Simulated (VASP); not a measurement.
# Single-point calculation, with input and output: YN (part 1 of 2)

System: YN (2 atoms in the cell).
Method: DFT, PBEsol, plane waves, PAW (VASP 6.6.1).

The structure was built on a prototype by a generator. It belongs to a series of runs on one base structure; here: strained and displaced.

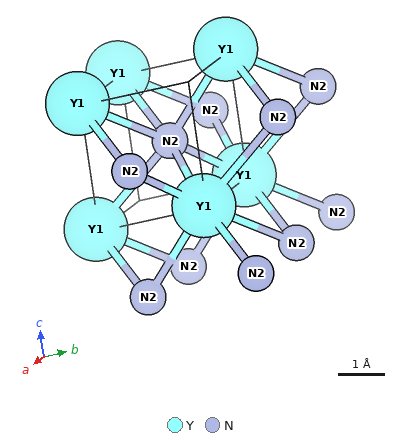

The input geometry (ball-and-stick view of the reduced cell, seen slightly off an axis; bonded neighbours outside the cell are drawn too; atoms are numbered from 1 in the order of the input). Near neighbours in the crystal (not all of them lie inside the picture): Y has 6 N at 2.29 to 2.63 Å; N has 6 Y at 2.29 to 2.63 Å.

**INCAR**
```
ENCUT = 520.000000
SIGMA = 0.020000
EDIFF = 1.00e-07
GGA = PS
PREC = Accurate
IBRION = -1
ISIF = 2
ISMEAR = -1
NBANDS = 15
NELM = 120
NSW = 0
LASPH = .TRUE.
LCHARG = .TRUE.
LELF = .TRUE.
LWAVE = .FALSE.
LREAL = .FALSE.
```

**KPOINTS**
```
KPOINTS created by Atomic Simulation Environment
0
Gamma
8 8 8
0 0 0
```

**POSCAR**
```
Y  N
 1.0000000000000000
    -0.0267000000000000    2.5680000000000001    2.5754000000000001
     2.4727000000000001    0.0197000000000000    2.5289000000000001
     2.4211000000000000    2.4699000000000000    0.0714000000000000
 Y   N
   1   1
Cartesian
  4.8329539900000000  2.5413910799999999  2.5969149400000000
  2.5413365799999998  2.5045824299999997  2.6658297100000001
```

Launched with:
```bash
mpirun -np 1 vasp_std
```

**OSZICAR**
```
N       E                     dE             d eps       ncg     rms          rms(c)
DAV:   1     0.516708725718E+02    0.51671E+02   -0.82621E+03  7808   0.106E+03
DAV:   2    -0.191660953147E+02   -0.70837E+02   -0.64472E+02 10588   0.227E+02
DAV:   3    -0.223360273249E+02   -0.31699E+01   -0.31490E+01 10235   0.403E+01
DAV:   4    -0.223976076725E+02   -0.61580E-01   -0.61562E-01  9344   0.562E+00
DAV:   5    -0.223985950690E+02   -0.98740E-03   -0.98739E-03  9646   0.617E-01    0.294E+01
DAV:   6    -0.192899221968E+02    0.31087E+01   -0.83106E+00  8871   0.233E+01    0.307E+01
DAV:   7    -0.190096864586E+02    0.28024E+00   -0.57569E-01  9656   0.643E+00    0.218E+01
DAV:   8    -0.189830432341E+02    0.26643E-01   -0.31858E-01 10896   0.466E+00    0.805E+00
DAV:   9    -0.189595733192E+02    0.23470E-01   -0.40249E-02  9914   0.192E+00    0.156E+00
DAV:  10    -0.189600393199E+02   -0.46600E-03   -0.33350E-03  8409   0.503E-01    0.341E-01
DAV:  11    -0.189600188435E+02    0.20476E-04   -0.26338E-04 10215   0.130E-01    0.215E-01
DAV:  12    -0.189600124621E+02    0.63814E-05   -0.22890E-05  9586   0.383E-02    0.446E-02
DAV:  13    -0.189600131426E+02   -0.68047E-06   -0.71932E-07  8612   0.822E-03    0.247E-03
DAV:  14    -0.189600131615E+02   -0.18894E-07   -0.75633E-08  8303   0.227E-03
   1 F= -.18960013E+02 E0= -.18960013E+02  d E =-.232530E-09
```

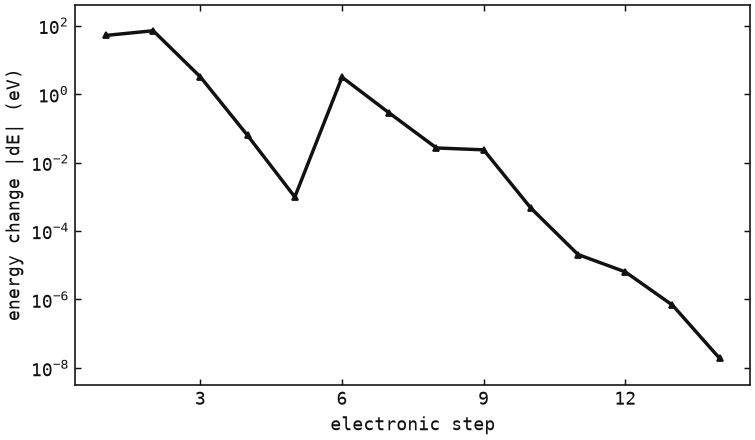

Convergence of the self-consistent field: energy change |dE| against the electronic step. It takes 14 electronic steps. The density is held fixed in the first few steps, and dE rises again when its update begins.

**Parts of OUTCAR**
```
k-points           NKPTS =    260   k-points in BZ     NKDIM =    260   number of bands    NBANDS=     15

   NELECT =      16.0000    total number of electrons

   dimension x,y,z NGX =    28 NGY =   28 NGZ =   28
   dimension x,y,z NGXF=    56 NGYF=   56 NGZF=   56

  energy-cutoff  :      520.00
  volume of cell :       31.04
      direct lattice vectors                 reciprocal lattice vectors
    -0.026700000  2.568000000  2.575400000    -0.201167179  0.191549560  0.195204460
     2.472700000  0.019700000  2.528900000     0.199005679 -0.200925052  0.202410882
     2.421100000  2.469900000  0.071400000     0.207569903  0.207319710 -0.204572066

 k-points in reciprocal lattice and weights: KPOINTS created by Atomic Simulation Env
   0.00000000  0.00000000  0.00000000       0.002
   0.12500000  0.00000000 -0.00000000       0.004
   0.25000000  0.00000000 -0.00000000       0.004
   0.37500000  0.00000000 -0.00000000       0.004
   0.50000000  0.00000000 -0.00000000       0.002
   0.00000000  0.12500000  0.00000000       0.004
   0.12500000  0.12500000 -0.00000000       0.004
   0.25000000  0.12500000 -0.00000000       0.004
   0.37500000  0.12500000 -0.00000000       0.004
   0.50000000  0.12500000 -0.00000000       0.004
  -0.37500000  0.12500000  0.00000000       0.004
  -0.25000000  0.12500000  0.00000000       0.004
  -0.12500000  0.12500000  0.00000000       0.004
   0.00000000  0.25000000  0.00000000       0.004
   0.12500000  0.25000000 -0.00000000       0.004
   0.25000000  0.25000000 -0.00000000       0.004
   0.37500000  0.25000000 -0.00000000       0.004
   0.50000000  0.25000000 -0.00000000       0.004
  -0.37500000  0.25000000  0.00000000       0.004
  -0.25000000  0.25000000  0.00000000       0.004
  -0.12500000  0.25000000  0.00000000       0.004
   0.00000000  0.37500000  0.00000000       0.004
   0.12500000  0.37500000  0.00000000       0.004
   0.25000000  0.37500000 -0.00000000       0.004
   0.37500000  0.37500000 -0.00000000       0.004
   0.50000000  0.37500000 -0.00000000       0.004
  -0.37500000  0.37500000  0.00000000       0.004
  -0.25000000  0.37500000  0.00000000       0.004
  -0.12500000  0.37500000  0.00000000       0.004
   0.00000000  0.50000000  0.00000000       0.002
   0.12500000  0.50000000  0.00000000       0.004
   0.25000000  0.50000000 -0.00000000       0.004
   0.37500000  0.50000000 -0.00000000       0.004
   0.50000000  0.50000000 -0.00000000       0.002
   0.00000000 -0.00000000  0.12500000       0.004
   0.12500000 -0.00000000  0.12500000       0.004
   0.25000000  0.00000000  0.12500000       0.004
   0.37500000  0.00000000  0.12500000       0.004
   0.50000000  0.00000000  0.12500000       0.004
  -0.37500000 -0.00000000  0.12500000       0.004
  -0.25000000 -0.00000000  0.12500000       0.004
  -0.12500000 -0.00000000  0.12500000       0.004
  -0.00000000  0.12500000  0.12500000       0.004
   0.12500000  0.12500000  0.12500000       0.004
   0.25000000  0.12500000  0.12500000       0.004
   0.37500000  0.12500000  0.12500000       0.004
   0.50000000  0.12500000  0.12500000       0.004
  -0.37500000  0.12500000  0.12500000       0.004
  -0.25000000  0.12500000  0.12500000       0.004
  -0.12500000  0.12500000  0.12500000       0.004
  -0.00000000  0.25000000  0.12500000       0.004
   0.12500000  0.25000000  0.12500000       0.004
   0.25000000  0.25000000  0.12500000       0.004
   0.37500000  0.25000000  0.12500000       0.004
   0.50000000  0.25000000  0.12500000       0.004
  -0.37500000  0.25000000  0.12500000       0.004
  -0.25000000  0.25000000  0.12500000       0.004
  -0.12500000  0.25000000  0.12500000       0.004
   0.00000000  0.37500000  0.12500000       0.004
   0.12500000  0.37500000  0.12500000       0.004
   0.25000000  0.37500000  0.12500000       0.004
   0.37500000  0.37500000  0.12500000       0.004
   0.50000000  0.37500000  0.12500000       0.004
  -0.37500000  0.37500000  0.12500000       0.004
  -0.25000000  0.37500000  0.12500000       0.004
  -0.12500000  0.37500000  0.12500000       0.004
  -0.00000000  0.50000000  0.12500000       0.004
   0.12500000  0.50000000  0.12500000       0.004
   0.25000000  0.50000000  0.12500000       0.004
   0.37500000  0.50000000  0.12500000       0.004
   0.50000000  0.50000000  0.12500000       0.004
  -0.37500000  0.50000000  0.12500000       0.004
  -0.25000000  0.50000000  0.12500000       0.004
  -0.12500000  0.50000000  0.12500000       0.004
   0.00000000 -0.37500000  0.12500000       0.004
   0.12500000 -0.37500000  0.12500000       0.004
   0.25000000 -0.37500000  0.12500000       0.004
   0.37500000 -0.37500000  0.12500000       0.004
   0.50000000 -0.37500000  0.12500000       0.004
  -0.37500000 -0.37500000  0.12500000       0.004
  -0.25000000 -0.37500000  0.12500000       0.004
  -0.12500000 -0.37500000  0.12500000       0.004
   0.00000000 -0.25000000  0.12500000       0.004
   0.12500000 -0.25000000  0.12500000       0.004
   0.25000000 -0.25000000  0.12500000       0.004
   0.37500000 -0.25000000  0.12500000       0.004
   0.50000000 -0.25000000  0.12500000       0.004
  -0.37500000 -0.25000000  0.12500000       0.004
  -0.25000000 -0.25000000  0.12500000       0.004
  -0.12500000 -0.25000000  0.12500000       0.004
   0.00000000 -0.12500000  0.12500000       0.004
   0.12500000 -0.12500000  0.12500000       0.004
   0.25000000 -0.12500000  0.12500000       0.004
   0.37500000 -0.12500000  0.12500000       0.004
   0.50000000 -0.12500000  0.12500000       0.004
  -0.37500000 -0.12500000  0.12500000       0.004
  -0.25000000 -0.12500000  0.12500000       0.004
  -0.12500000 -0.12500000  0.12500000       0.004
   0.00000000 -0.00000000  0.25000000       0.004
   0.12500000 -0.00000000  0.25000000       0.004
   0.25000000 -0.00000000  0.25000000       0.004
   0.37500000  0.00000000  0.25000000       0.004
   0.50000000  0.00000000  0.25000000       0.004
  -0.37500000 -0.00000000  0.25000000       0.004
  -0.25000000 -0.00000000  0.25000000       0.004
  -0.12500000 -0.00000000  0.25000000       0.004
   0.00000000  0.12500000  0.25000000       0.004
   0.12500000  0.12500000  0.25000000       0.004
   0.25000000  0.12500000  0.25000000       0.004
   0.37500000  0.12500000  0.25000000       0.004
   0.50000000  0.12500000  0.25000000       0.004
  -0.37500000  0.12500000  0.25000000       0.004
  -0.25000000  0.12500000  0.25000000       0.004
  -0.12500000  0.12500000  0.25000000       0.004
  -0.00000000  0.25000000  0.25000000       0.004
   0.12500000  0.25000000  0.25000000       0.004
   0.25000000  0.25000000  0.25000000       0.004
   0.37500000  0.25000000  0.25000000       0.004
   0.50000000  0.25000000  0.25000000       0.004
  -0.37500000  0.25000000  0.25000000       0.004
  -0.25000000  0.25000000  0.25000000       0.004
  -0.12500000  0.25000000  0.25000000       0.004
   0.00000000  0.37500000  0.25000000       0.004
   0.12500000  0.37500000  0.25000000       0.004
   0.25000000  0.37500000  0.25000000       0.004
   0.37500000  0.37500000  0.25000000       0.004
   0.50000000  0.37500000  0.25000000       0.004
  -0.37500000  0.37500000  0.25000000       0.004
  -0.25000000  0.37500000  0.25000000       0.004
  -0.12500000  0.37500000  0.25000000       0.004
  -0.00000000  0.50000000  0.25000000       0.004
   0.12500000  0.50000000  0.25000000       0.004
   0.25000000  0.50000000  0.25000000       0.004
   0.37500000  0.50000000  0.25000000       0.004
   0.50000000  0.50000000  0.25000000       0.004
  -0.37500000  0.50000000  0.25000000       0.004
  -0.25000000  0.50000000  0.25000000       0.004
  -0.12500000  0.50000000  0.25000000       0.004
   0.00000000 -0.37500000  0.25000000       0.004
   0.12500000 -0.37500000  0.25000000       0.004
   0.25000000 -0.37500000  0.25000000       0.004
   0.37500000 -0.37500000  0.25000000       0.004
   0.50000000 -0.37500000  0.25000000       0.004
  -0.37500000 -0.37500000  0.25000000       0.004
  -0.25000000 -0.37500000  0.25000000       0.004
  -0.12500000 -0.37500000  0.25000000       0.004
   0.00000000 -0.25000000  0.25000000       0.004
   0.12500000 -0.25000000  0.25000000       0.004
   0.25000000 -0.25000000  0.25000000       0.004
   0.37500000 -0.25000000  0.25000000       0.004
   0.50000000 -0.25000000  0.25000000       0.004
  -0.37500000 -0.25000000  0.25000000       0.004
  -0.25000000 -0.25000000  0.25000000       0.004
  -0.12500000 -0.25000000  0.25000000       0.004
   0.00000000 -0.12500000  0.25000000       0.004
   0.12500000 -0.12500000  0.25000000       0.004
   0.25000000 -0.12500000  0.25000000       0.004
   0.37500000 -0.12500000  0.25000000       0.004
   0.50000000 -0.12500000  0.25000000       0.004
  -0.37500000 -0.12500000  0.25000000       0.004
  -0.25000000 -0.12500000  0.25000000       0.004
  -0.12500000 -0.12500000  0.25000000       0.004
   0.00000000 -0.00000000  0.37500000       0.004
   0.12500000 -0.00000000  0.37500000       0.004
   0.25000000  0.00000000  0.37500000       0.004
   0.37500000  0.00000000  0.37500000       0.004
   0.50000000  0.00000000  0.37500000       0.004
  -0.37500000 -0.00000000  0.37500000       0.004
  -0.25000000 -0.00000000  0.37500000       0.004
  -0.12500000 -0.00000000  0.37500000       0.004
   0.00000000  0.12500000  0.37500000       0.004
   0.12500000  0.12500000  0.37500000       0.004
   0.25000000  0.12500000  0.37500000       0.004
   0.37500000  0.12500000  0.37500000       0.004
   0.50000000  0.12500000  0.37500000       0.004
  -0.37500000  0.12500000  0.37500000       0.004
  -0.25000000  0.12500000  0.37500000       0.004
  -0.12500000  0.12500000  0.37500000       0.004
   0.00000000  0.25000000  0.37500000       0.004
   0.12500000  0.25000000  0.37500000       0.004
   0.25000000  0.25000000  0.37500000       0.004
   0.37500000  0.25000000  0.37500000       0.004
   0.50000000  0.25000000  0.37500000       0.004
  -0.37500000  0.25000000  0.37500000       0.004
```

Time and hardware: the PBEsol single point behind this (2 atoms in its input) needed 2.3 min (wall time) on one MPI rank of Intel Xeon Platinum 8488C. The host was shared, so the time is rough.
